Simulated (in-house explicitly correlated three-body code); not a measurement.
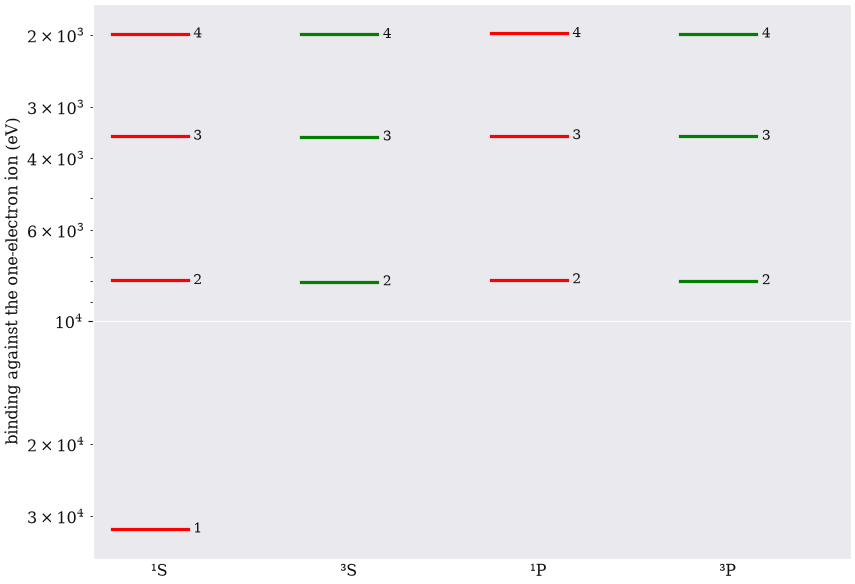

Two electrons around a point charge Z = 49.321. Computed variationally in 260 exponentially correlated functions with an in-house code, non-relativistic, converged to about 10⁻⁸ of the energy. The plot shows the bound S and P states that converged, by term and principal number n, on a logarithmic scale of binding.

How do singlets and triplets lie?

Answer. The ground state is bound by 32.26 keV. The n = 2 states drawn run, from the deepest, 2 ³S (8023 eV), 2 ³P (7973 eV), 2 ¹S (7966 eV), 2 ¹P (7930 eV). Exchange puts 2 ³S below 2 ¹S by 57.1 eV and 2 ³P below 2 ¹P by 43.6 eV. Quantum defects n − (Z − 1)/√(2 E(binding)): 2 ³S 0.010, 2 ³P 0.004, 2 ¹S 0.003, 2 ¹P −0.002.

The run behind this took 21 s (wall time) on one thread of AMD EPYC 9R14 (Zen 4). The host was shared, so the time is rough.
